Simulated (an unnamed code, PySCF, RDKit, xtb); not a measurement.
# Which structure has the formula CuSiNH2OF2?

Given the formula CuSiNH2OF2 and nothing else, which arrangement of the atoms is the most stable in the gas at 298.15 K, and what are its properties?

The funnel: GFN2-xTB relaxations, single points with a density functional, relaxations at B3LYP-D3(BJ)/def2-SVP, harmonic vibrations, and a last energy at a higher level. All values are calculated.

7 further runs of the same task are left out: 7 set aside as unsound or not needed.

### Step 1. Candidates

All bonding patterns within simple valence rules are listed by program: one Lewis structure each, at most two rings and one unusual centre or charged pair. O–O, O–halogen and N–halogen bonds and N–N–N chains are not drawn. That gives 56 candidates.

c011 O=[N+]([CuH-])[SiH](F)F; c015 [F][Cu-][O+]1N[Si@@H]1F; c020 ON[Si](F)(F)[Cu]; c036 O[N+]([CuH-])=[Si](F)F; c037 NO[Si](F)(F)[Cu]; c043 O=[Si](F)[NH2+][Cu-][F]; c069 F[SiH2]/N=[O+]\[Cu-][F]; c100 [F][Cu-][N@H+]1O[Si@@H]1F; c111 ON[Si+](F)[Cu-][F]; c115 F[SiH](F)[N@]1[OH+][Cu-]1; c124 F[SiH](F)[O+]1[NH][Cu-]1; c133 N[Si](F)(F)[O][Cu]; c140 O[N@H+]([Cu])[Si-](F)F; c157 F[SiH](F)/N=[O+]/[CuH-]; c161 [OH2+][Cu-][N]=[Si](F)F; c165 N=[Si](F)[OH+][Cu-][F]; c174 N[O][Cu-][Si+](F)F; c198 O[Si](F)(F)[NH][Cu]; c202 O=[N+]([SiH2]F)[Cu-][F]; c229 F[Si]1(F)[NH2+][Cu-][O]1; c254 N[O+]1[Cu-][Si]1(F)F; c257 F/[SiH]=N\[OH+][Cu-][F]; c312 F[Si]1(F)N[O+]1[CuH-]; c348 O/[N+](=[SiH]\F)[Cu-][F]; c365 O=[Si-](F)(F)[NH2+][Cu]; c377 O[NH][Cu-][Si+](F)F; c388 O/[N+](=[SiH]/F)[Cu-][F]; c401 F[SiH2]/N=[O+]/[Cu-][F]; c405 F[Si]1(F)O[NH2+][Cu-]1; c441 F[Si-]1(F)([Cu])[NH2+]O1; c450 [O-][NH2+][Si](F)(F)[Cu]; c476 [O-][N@H+]([Cu])[SiH](F)F; c478 F[Si](F)=N[OH+][CuH-]; c484 [NH2][Cu-][O+]=[Si](F)F; c488 F[SiH](F)[N@@H+]1[O][Cu-]1; c520 NO[Si+](F)[Cu-][F]; c533 O=[NH+][Cu-][SiH](F)F; c541 N=[O+][Cu-][SiH](F)F; c551 O[N@@H+]1[Cu-][Si]1(F)F; c586 F[Si]1(F)[NH][Cu-][OH+]1; and 16 more.

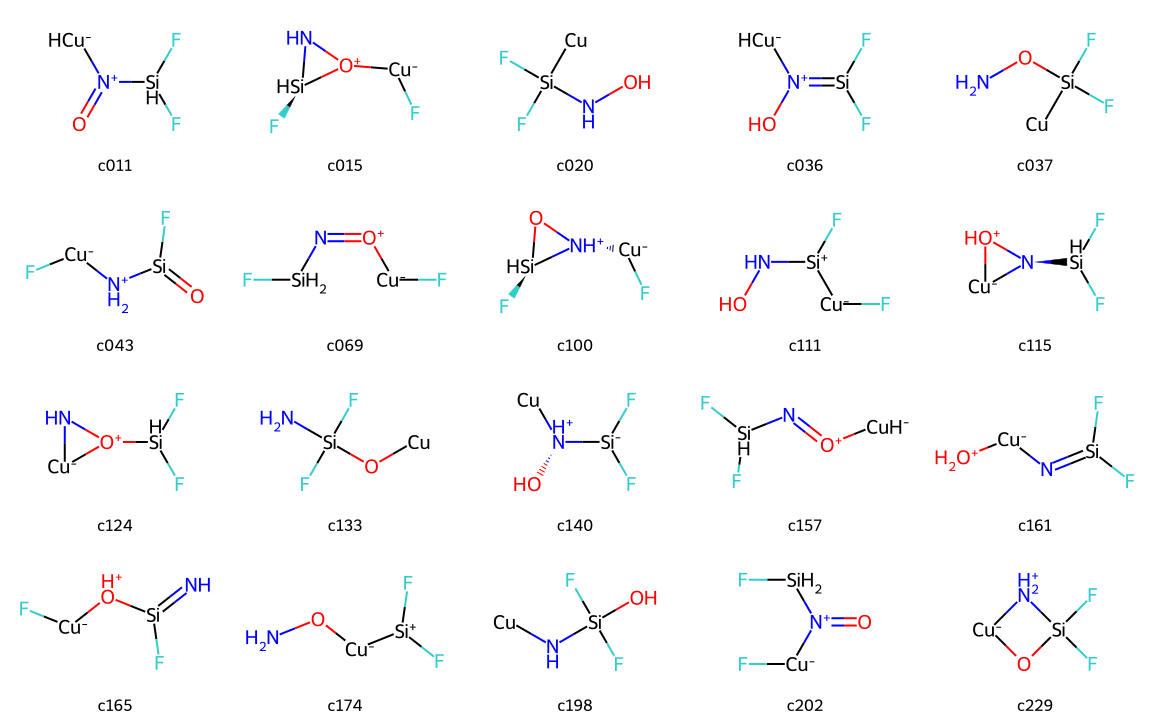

Structural formulas of the candidates (the first 20).

Candidates are built by distance geometry, with a force field where one applies, in up to four conformers (letters a to d). 7 starts with atoms placed at random are added, to find patterns that the rules miss.

### Step 2. Search with GFN2-xTB

All 98 starts are relaxed the same way. One of them, c729a (enumerated, embedded by distance geometry and UFF), in full:

start.xyz

```xyz
8
c729a
Cu    -3.791468    -1.286663     1.558705
F     -0.344079    -1.192981     1.684974
F      0.895350     1.124560     0.651072
N     -1.888085     0.700585     0.192279
O     -3.003791     0.293164     0.814398
Si    -0.491041     0.478478     1.326691
H     -1.738800     0.143944    -0.662560
H     -1.994175     1.756925    -0.037772
```

Command:

```bash
xtb start.xyz --gfn 2 --opt
```

The program printed (excerpt; [...] marks lines left out):

```text
* xtb version 6.7.1
[...]
          :  # basis functions                  38          :
[...]
          :  # electrons                        42          :
[...]
          :  Hamiltonian                  GFN2-xTB          :
[...]
          :  net charge                          0          :
          :  unpaired electrons                  0          :
[...]
   *** convergence criteria satisfied after 13 iterations ***
[...]
   *** GEOMETRY OPTIMIZATION CONVERGED AFTER 30 ITERATIONS ***
[...]
   *** convergence criteria satisfied after 3 iterations ***
[...]
         ::                     SUMMARY                     ::
         :::::::::::::::::::::::::::::::::::::::::::::::::::::
         :: total energy             -23.163444859913 Eh    ::
         :: gradient norm              0.000297535051 Eh/a0 ::
         :: HOMO-LUMO gap              3.341594568696 eV    ::
         ::.................................................::
         :: SCC energy               -23.229631616875 Eh    ::
         :: -> isotropic ES            0.081757844777 Eh    ::
         :: -> anisotropic ES         -0.000959165572 Eh    ::
         :: -> anisotropic XC         -0.029556443554 Eh    ::
         :: -> dispersion             -0.005511889484 Eh    ::
         :: repulsion energy           0.066186756962 Eh    ::
         :: add. restraining           0.000000000000 Eh    ::
         :: total charge               0.000000000000 e     ::
         :::::::::::::::::::::::::::::::::::::::::::::::::::::
[...]
        21        2.0000           -0.3532490              -9.6124 (HOMO)
        22                         -0.2304477              -6.2708 (LUMO)
[...]
          | TOTAL ENERGY              -23.163444859913 Eh   |
          | GRADIENT NORM               0.000297535051 Eh/α |
          | HOMO-LUMO GAP               3.341594568696 eV   |
           -------------------------------------------------
[...]
```

### Step 3. The minima found

97 of the 98 relaxations converged; 21 ended on a minimum already found. 76 distinct structures remain, the lowest 22 here:

```csv
label,start,SMILES after,spin,energy (kcal/mol),note
c365a,drawn,[F][Si]1([F])[NH2][Cu][O]1 ‡,singlet,0.0,bonds changed
c133a,drawn,N[Si](F)(F)[O][Cu],singlet,1.9,
c672b,drawn,[NH2][Si]([F])[O][Cu][F] ‡,singlet,6.2,
c962a,drawn,[NH2][Si]([F])[O][Cu][F] ‡,singlet,6.2,
c962b,drawn,[NH2][Si]([F])[O][Cu][F] ‡,singlet,6.2,
c672a,drawn,[NH2][Si]([F])[O][Cu][F] ‡,singlet,6.2,
c043a,drawn,[O][Si]1([F])[NH2][Cu]1[F] ‡,singlet,8.3,bonds changed
c043b,drawn,[O][Si]1([F])[NH2][Cu]1[F] ‡,singlet,8.3,bonds changed
c586a,drawn,[OH][Si]([F])([F])[NH][Cu] ‡,singlet,16.5,bonds changed
c198a,drawn,O[Si](F)(F)[NH][Cu],singlet,18.1,
c904b,drawn,[OH][Si]([F])[NH][Cu][F] ‡,singlet,22.7,
c860a,drawn,[OH][Si]([F])[NH][Cu][F] ‡,singlet,25.1,
c860b,drawn,[OH][Si]([F])[NH][Cu][F] ‡,singlet,25.1,
c904a,drawn,[OH][Si]([F])[NH][Cu][F] ‡,singlet,25.7,
c809a,drawn,[F][Si]1([F])[NH][CuH][O]1 ‡,singlet,27.8,bonds changed
c165b,drawn,[NH][Si]([F])[OH][Cu][F] ‡,singlet,29.3,
c484a,drawn,[NH2][Cu][O][Si]([F])[F] ‡,singlet,35.9,
c795a,drawn,[OH][Cu]1[NH][Si]1([F])[F] ‡,singlet,45.5,bonds changed
c015a,drawn,[F][SiH]1[NH][Cu]([F])[O]1 ‡,singlet,46.7,bonds changed
c015b,drawn,[F][SiH]1[NH][Cu]([F])[O]1 ‡,singlet,47.1,bonds changed
c100a,drawn,[F][SiH]1[NH][Cu]([F])[O]1 ‡,singlet,48.4,bonds changed
c894a,drawn,[F][SiH]1[NH][Cu]([F])[O]1 ‡,singlet,48.5,bonds changed
```

‡ marks the bonded skeleton alone, with all bonds drawn single: no Lewis structure was assigned that passes a check against the bond lengths.

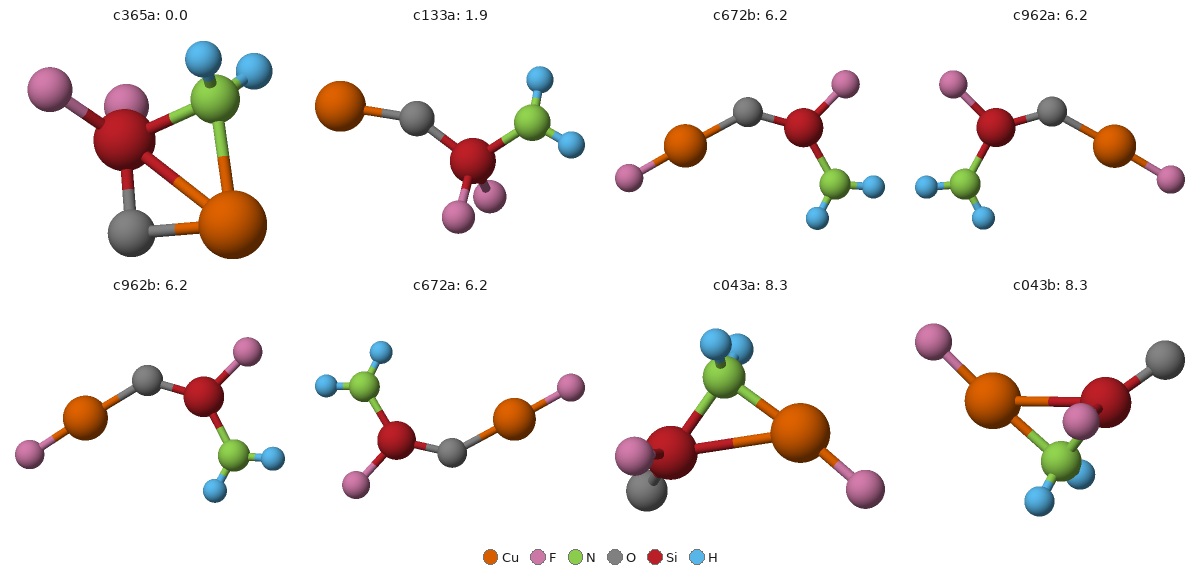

The 8 lowest minima that did not fall apart, with their GFN2-xTB energies in kcal/mol.

### Step 4. Single points on the low minima

A choice of the minima (the low ones first, few conformers of a pattern, up to a cap) and the lowest that fell apart get a single point at r2SCAN-D4/def2-SVP on the tight-binding geometry, and one at HF/STO-3G for comparison. The lowest singlets are also tried as triplets at the same geometry (label ending in t). The first, c365a:

input.yaml

```yaml
crystal:
  periodic: [false, false, false]
  atoms:
    - {symbol: Cu, position_ang: [-1.602691, 0.003956, 1.834358]}
    - {symbol: F, position_ang: [0.928345, 1.739316, -0.363270]}
    - {symbol: F, position_ang: [0.587113, -0.564666, -1.200268]}
    - {symbol: "N", position_ang: [0.484778, -0.193310, 1.493111]}
    - {symbol: O, position_ang: [-1.538299, 0.636677, 0.012039]}
    - {symbol: Si, position_ang: [-0.003815, 0.462011, -0.125930]}
    - {symbol: H, position_ang: [0.892124, -1.118319, 1.455256]}
    - {symbol: H, position_ang: [1.134486, 0.395471, 1.997139]}
basis:
  gaussian:
    orbitals: def2-SVP
hamiltonian:
  xc: {name: r2SCAN}
  dispersion: d4
output: {orbitals: {seedname: orbitals}}
scf:
  lower_state_search: off
```

Command:

```bash
dft run input.yaml --threads 2 --pin off --max-ram 4350MiB --events-out events.jsonl --progress --plain --runs-dir runs
```

The program printed (excerpt; [...] marks lines left out):

```text
Warning: RAYON_NUM_THREADS=2 ignored (pool sized by the plan → 2); use --threads N
Functional definition: r2SCAN
  name "r2SCAN"
[...]
1307 factors; their error is unknown
[...]
mean field -61506.21269287 eV, -2260.3116260547 hartree, gradient 4.1e-6 eV, S^2 0.000000; 0 other end points of the search recorded, 0 dependent functions left out
reference -61506.21271298 eV, -2260.3116267937 hartree; 39, 39 occupied and 76, 76 virtual orbitals, 1307 factors
Total energy: -61506.26202725 eV, -2260.3134390596 hartree
Checks for a lower state left out: stability, starts, cluster_reference, orbital_swaps, neighbouring_geometries, increment
```

It took 1.4 s on 2 threads of Intel Xeon 6975P-C (Granite Rapids), shared host.

Relative energies in kcal/mol, each column from its lowest structure that stays in one piece:

```csv
label,SMILES,spin,GFN2-xTB,HF/STO-3G,r2SCAN-D4/def2-SVP
c365a,[F][Si]1([F])[NH2][Cu][O]1 ‡,singlet,0.0,15.0,0.0
c133a,N[Si](F)(F)[O][Cu],singlet,1.9,0.0,5.7
c586a,[OH][Si]([F])([F])[NH][Cu] ‡,singlet,16.5,7.0,10.7
c198a,O[Si](F)(F)[NH][Cu],singlet,18.1,16.4,12.9
c365at,[F][Si]1([F])[NH2][Cu][O]1 ‡,triplet,–,–,34.7
c962b,[NH2][Si]([F])[O][Cu][F] ‡,singlet,6.2,146.9,42.4
c962a,[NH2][Si]([F])[O][Cu][F] ‡,singlet,6.2,146.9,42.5
c672b,[NH2][Si]([F])[O][Cu][F] ‡,singlet,6.2,146.9,42.6
c672a,[NH2][Si]([F])[O][Cu][F] ‡,singlet,6.2,147.0,42.7
c133at,N[Si](F)(F)[O][Cu],triplet,–,–,45.5
c043a,[O][Si]1([F])[NH2][Cu]1[F] ‡,singlet,8.3,181.7,45.7
c043b,[O][Si]1([F])[NH2][Cu]1[F] ‡,singlet,8.3,181.5,45.9
c586at,[OH][Si]([F])([F])[NH][Cu] ‡,triplet,–,–,49.3
c904b,[OH][Si]([F])[NH][Cu][F] ‡,singlet,22.7,172.0,51.7
c904a,[OH][Si]([F])[NH][Cu][F] ‡,singlet,25.7,177.2,54.9
c860a,[OH][Si]([F])[NH][Cu][F] ‡,singlet,25.1,175.3,55.6
c860b,[OH][Si]([F])[NH][Cu][F] ‡,singlet,25.1,179.7,56.0
c809a,[F][Si]1([F])[NH][CuH][O]1 ‡,singlet,27.8,21.4,63.3
c165b,[NH][Si]([F])[OH][Cu][F] ‡,singlet,29.3,180.5,78.5
c032,[FH].[F][Cu]1[NH][Si][O]1 ‡,singlet,111.7,91.8,124.9
```

‡ marks the bonded skeleton alone, with all bonds drawn single: no Lewis structure was assigned that passes a check against the bond lengths.

### Step 5. A second chance for lost patterns

Some ordinary bonding patterns rearranged or fell apart under GFN2-xTB. Their starts are relaxed at r2SCAN-D4/def2-SVP instead (label ending in r). The first, c476ar:

input.yaml

```yaml
crystal:
  periodic: [false, false, false]
  atoms:
    - symbol: Cu
      position_ang: [2.008937, 1.421917, -0.215950]
    - symbol: F
      position_ang: [1.048877, -1.279628, 1.784606]
    - symbol: F
      position_ang: [-0.179252, 1.114994, 2.496727]
    - symbol: N
      position_ang: [0.157098, 0.495344, -0.225574]
    - symbol: O
      position_ang: [0.112553, -0.524931, -1.098578]
    - symbol: Si
      position_ang: [-0.143867, -0.140479, 1.384565]
    - symbol: H
      position_ang: [-0.617683, 1.148927, -0.470153]
    - symbol: H
      position_ang: [-1.485070, -0.820984, 1.410307]
basis:
  gaussian: {orbitals: def2-SVP}
scf: {lower_state_search: "off"}
hamiltonian: {xc: {name: r2SCAN}, dispersion: d4}
output: {orbitals: {seedname: orbitals}}
relax: {f_tol: 0.01}
```

Command:

```bash
dft run input.yaml --threads 2 --pin off --max-ram 4350MiB --events-out events.jsonl --progress --plain --runs-dir runs
```

The program printed (excerpt; [...] marks lines left out):

```text
Warning: RAYON_NUM_THREADS=2 ignored (pool sized by the plan → 2); use --threads N
[...]
[... 2 set-up lines as earlier in the session ...]
[...]
1307 factors; their error is unknown
[...]
mean field -61501.08300056 eV, -2260.1231133391 hartree, gradient 9.3e-6 eV, S^2 0.000000; 0 other end points of the search recorded, 0 dependent functions left out
[...]
reference -61501.08301559 eV, -2260.1231138915 hartree; 39, 39 occupied and 76, 76 virtual orbitals, 1307 factors
[...]
Atom 4 at    -0.494069    -0.294042    -0.462198 Å, force     0.003042     0.004338     0.008176 eV/Å
Atom 5 at    -0.289241    -0.274077     1.207484 Å, force    -0.005506    -0.004797    -0.002803 eV/Å
Atom 6 at    -0.171443     1.714059    -0.600324 Å, force    -0.001736    -0.002154     0.000184 eV/Å
Atom 7 at    -0.982761    -1.495195     1.685452 Å, force    -0.000798    -0.001086    -0.000750 eV/Å
Dipole moment:     0.906365     0.290498    -0.531195 e Å
Checks for a lower state left out: stability, starts, cluster_reference, orbital_swaps, neighbouring_geometries, increment
```

Wall time 41 s (2 threads of Intel Xeon 6975P-C (Granite Rapids), shared host).

Energies at r2SCAN-D4/def2-SVP after that relaxation, from the lowest structure of the screen (which was not relaxed at this level):

```csv
label,SMILES,spin,energy (kcal/mol)
c476ar,[F][SiH]1([F])[O][NH]1[Cu] ‡,singlet,81.3
```

‡ marks the bonded skeleton alone, with all bonds drawn single: no Lewis structure was assigned that passes a check against the bond lengths.

(Continued in part 2 of 3.)
